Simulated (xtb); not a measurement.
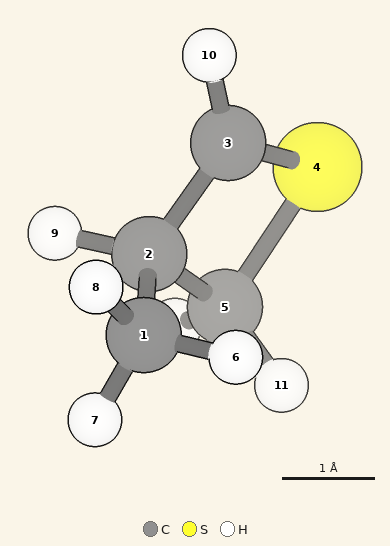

*The structure as given in the input (ball-and-stick view, seen at an oblique angle; atoms are numbered from 1 in the order of the input).*

Bond lengths as drawn: C–C 1.49 to 1.54 Å, C–H 1.07 to 1.10 Å and C–S 1.73 to 1.83 Å.

**Frequency calculation, with input and output: C4H7S (part 1 of 2)**

The run: frequency calculation of C4H7S, multiplicity 2, SMILES CC1[CH]SC1. Method and program: GFN2-xTB (xtb 6.7.1 later snapshot).

The geometry was optimised with GFN2-xTB.

The input (geom.xyz):
```
12
C4H7S
C     -0.89816100    -0.24460600     1.08363000
C      0.31994900     0.15389200     0.25362100
C      1.06371500    -0.97809400    -0.36908600
S      1.05756300    -0.39781500    -1.99584300
C     -0.00390600     0.80059400    -1.10384000
H     -1.55055800    -0.89665800     0.50746000
H     -1.45720500     0.63931900     1.38342300
H     -0.58013400    -0.77724500     1.97645200
H      0.95710400     0.80868300     0.86632400
H      1.79747200    -1.63749000     0.04714200
H     -1.04265000     0.70543300    -1.41074600
H      0.33681100     1.82397700    -1.23852700
```

File xtb.inp:
```
$chrg 0
$spin 1
$hess
   sccacc=0.3
$end
```

Machine: 1 thread of Arm Neoverse V2, 24 GiB of memory available, shared host.

Launched with:
```bash
xtb --hess --input xtb.inp --parallel 1 -- geom.xyz > geom.out 2> xtb.err
```

Output:
```
* xtb version 6.7.1
   ID    Z sym.   atoms
    1    6 C      1-3, 5
    2   16 S      4
    3    1 H      6-12

           -------------------------------------------------
          |                Calculation Setup                |
           -------------------------------------------------

          program call               : xtb --hess --input xtb.inp --parallel 1 -- geom.xyz
          coordinate file            : geom.xyz
          omp threads                :                     1

           -------------------------------------------------
          |                 G F N 2 - x T B                 |
           -------------------------------------------------

      * Hamiltonian:
        H0-scaling (s, p, d)           1.850000    2.230000    2.230000
        zeta-weighting                 0.500000
      * Dispersion:
        s8                             2.700000
        a1                             0.520000
        a2                             5.000000
        s9                             5.000000
      * Repulsion:
        kExp                           1.500000    1.000000
        rExp                           1.000000
      * Coulomb:
        alpha                          2.000000
        third order                    shell-resolved
        anisotropic                    true
        a3                             3.000000
        a5                             4.000000
        cn-shift                       1.200000
        cn-exp                         4.000000
        max-rad                        5.000000

          ...................................................
          :                      SETUP                      :
          :.................................................:
          :  # basis functions                  33          :
          :  # atomic orbitals                  32          :
          :  # shells                           18          :
          :  # electrons                        29          :
          :  max. iterations                   250          :
          :  Hamiltonian                  GFN2-xTB          :
          :  restarted?                      false          :
          :  GBSA solvation                  false          :
          :  PC potential                    false          :
          :  electronic temp.          300.0000000     K    :
          :  accuracy                    1.0000000          :
          :  -> integral cutoff          0.2500000E+02      :
          :  -> integral neglect         0.1000000E-07      :
          :  -> SCF convergence          0.1000000E-05 Eh   :
          :  -> wf. convergence          0.1000000E-03 e    :
          :  Broyden damping             0.4000000          :
          :  net charge                          0          :
          :  unpaired electrons                  1          :
          ...................................................

 iter      E             dE          RMSdq      gap      omega  full diag
   1    -15.4541638 -0.154542E+02  0.319E+00    2.27       0.0  T
   2    -15.4781483 -0.239845E-01  0.177E+00    2.10       1.0  T
   3    -15.4794800 -0.133170E-02  0.881E-01    1.98       1.0  T
   4    -15.4800550 -0.574933E-03  0.290E-01    1.95       1.0  T
   5    -15.4800560 -0.105606E-05  0.123E-01    1.92       1.0  T
   6    -15.4801016 -0.455445E-04  0.481E-02    1.95       1.0  T
   7    -15.4801088 -0.722332E-05  0.211E-02    1.94       1.4  T
   8    -15.4801095 -0.691749E-06  0.557E-03    1.94       5.2  T
   9    -15.4801095 -0.665723E-07  0.246E-03    1.94      11.8  T
  10    -15.4801096 -0.622673E-08  0.591E-04    1.94      48.8  T
  11    -15.4801096 -0.632028E-11  0.166E-04    1.94     174.0  T

   *** convergence criteria satisfied after 11 iterations ***

         #    Occupation            Energy/Eh            Energy/eV
      -------------------------------------------------------------
         1        2.0000           -0.7185566             -19.5529
       ...           ...                  ...                  ...
         9        2.0000           -0.4839776             -13.1697
        10        2.0000           -0.4663761             -12.6907
        11        2.0000           -0.4596285             -12.5071
        12        2.0000           -0.4370153             -11.8918
        13        2.0000           -0.4273490             -11.6288
        14        2.0000           -0.4015982             -10.9280
        15        1.0000           -0.2956361              -8.0447 (HOMO)
        16                         -0.2243247              -6.1042 (LUMO)
        17                         -0.1175243              -3.1980
        18                         -0.0039054              -0.1063
        19                          0.0005666               0.0154
        20                          0.0328159               0.8930
       ...                                ...                  ...
        32                          0.5023814              13.6705
      -------------------------------------------------------------
                  HL-Gap            0.0713114 Eh            1.9405 eV
             Fermi-level           -0.3042988 Eh           -8.2804 eV

 SCC (total)                   0 d,  0 h,  0 min,  0.004 sec
 SCC setup                      ...        0 min,  0.000 sec (  1.392%)
 Dispersion                     ...        0 min,  0.000 sec (  0.930%)
 classical contributions        ...        0 min,  0.000 sec (  0.152%)
 integral evaluation            ...        0 min,  0.001 sec ( 13.598%)
 iterations                     ...        0 min,  0.002 sec ( 53.721%)
 molecular gradient             ...        0 min,  0.001 sec ( 27.010%)
 printout                       ...        0 min,  0.000 sec (  2.963%)

         :::::::::::::::::::::::::::::::::::::::::::::::::::::
         ::                     SUMMARY                     ::
         :::::::::::::::::::::::::::::::::::::::::::::::::::::
         :: total energy             -15.294958914440 Eh    ::
         :: gradient norm              0.000037014015 Eh/a0 ::
         :: HOMO-LUMO gap              1.940481491056 eV    ::
         ::.................................................::
         :: SCC energy               -15.480102712039 Eh    ::
         :: -> isotropic ES            0.002739375341 Eh    ::
         :: -> anisotropic ES          0.002036396561 Eh    ::
         :: -> anisotropic XC          0.009282602307 Eh    ::
         :: -> dispersion             -0.007495190801 Eh    ::
         :: repulsion energy           0.185143797599 Eh    ::
         :: add. restraining           0.000000000000 Eh    ::
         :: total charge              -0.000000000000 e     ::
         :::::::::::::::::::::::::::::::::::::::::::::::::::::

           -------------------------------------------------
          |                Numerical Hessian                |
           -------------------------------------------------
step length          :   0.00500
SCC accuracy         :   0.30000
Hessian scale factor :   1.00000
frozen atoms in %    :   0.00000    0
RMS gradient         :   0.00004
estimated CPU  time      0.00 min

writing file <hessian>, containing the non-mass-weighted Hessian matrix in atomic units (Eₕ/Bohr²).

 projected vibrational frequencies (cm⁻¹)
eigval :       -0.00    -0.00     0.00     0.00     0.00     0.00
eigval :      104.77   205.90   311.70   400.72   430.77   579.36
eigval :      749.19   837.95   869.52   912.51   962.92   986.45
eigval :     1040.39  1102.31  1142.52  1159.42  1203.06  1242.24
eigval :     1293.47  1400.21  1436.26  1489.33  1496.04  2844.20
eigval :     3011.81  3016.80  3028.44  3037.42  3042.89  3148.47
           -------------------------------------------------
          |                Property Printout                |
           -------------------------------------------------

    * Orbital Energies and Occupations

         #    Occupation            Energy/Eh            Energy/eV
      -------------------------------------------------------------
         1        2.0000           -0.7185567             -19.5529
       ...           ...                  ...                  ...
         3        2.0000           -0.6050397             -16.4640
         4        2.0000           -0.5912610             -16.0890
         5        2.0000           -0.5513041             -15.0017
         6        2.0000           -0.5331866             -14.5087
         7        2.0000           -0.5143481             -13.9961
         8        2.0000           -0.5078342             -13.8189
         9        2.0000           -0.4839765             -13.1697
        10        2.0000           -0.4663751             -12.6907
        11        2.0000           -0.4596274             -12.5071
        12        2.0000           -0.4370142             -11.8918
        13        2.0000           -0.4273482             -11.6287
        14        2.0000           -0.4015980             -10.9280
        15        1.0000           -0.2956350              -8.0446 (HOMO)
        16                         -0.2243243              -6.1042 (LUMO)
        17                         -0.1175241              -3.1980
        18                         -0.0039053              -0.1063
        19                          0.0005669               0.0154
        20                          0.0328159               0.8930
        21                          0.0500878               1.3630
        22                          0.1003873               2.7317
        23                          0.1153511               3.1389
        24                          0.1351852               3.6786
        25                          0.1684263               4.5831
        26                          0.1934129               5.2630
       ...                                ...                  ...
        32                          0.5023823              13.6705
      -------------------------------------------------------------
                  HL-Gap            0.0713107 Eh            1.9405 eV
             Fermi-level           -0.3042981 Eh           -8.2804 eV

     #   Z          covCN         q      C6AA      α(0)
     1   6          3.752    -0.107    22.615     6.782
     2   6          4.216    -0.003    20.540     6.437
     3   6          3.021    -0.065    29.604     8.925
     4  16          2.309    -0.095   145.034    20.269
     5   6          3.933    -0.011    20.712     6.468
     6   1          0.925     0.045     2.385     2.415
     7   1          0.925     0.038     2.474     2.460
     8   1          0.925     0.044     2.394     2.420
     9   1          0.923     0.032     2.552     2.498
    10   1          0.926     0.026     2.644     2.543
    11   1          0.925     0.053     2.286     2.364
    12   1          0.925     0.044     2.398     2.422

 Mol. C6AA /au·bohr⁶  :       1778.835919
 Mol. C8AA /au·bohr⁸  :      50846.706608
 Mol. α(0) /au        :         66.001392
```

Cost: the xtb run behind this (12 atoms in its input) took 0.24 s (wall time) on one thread of Arm Neoverse V2. The machine was shared with other jobs.
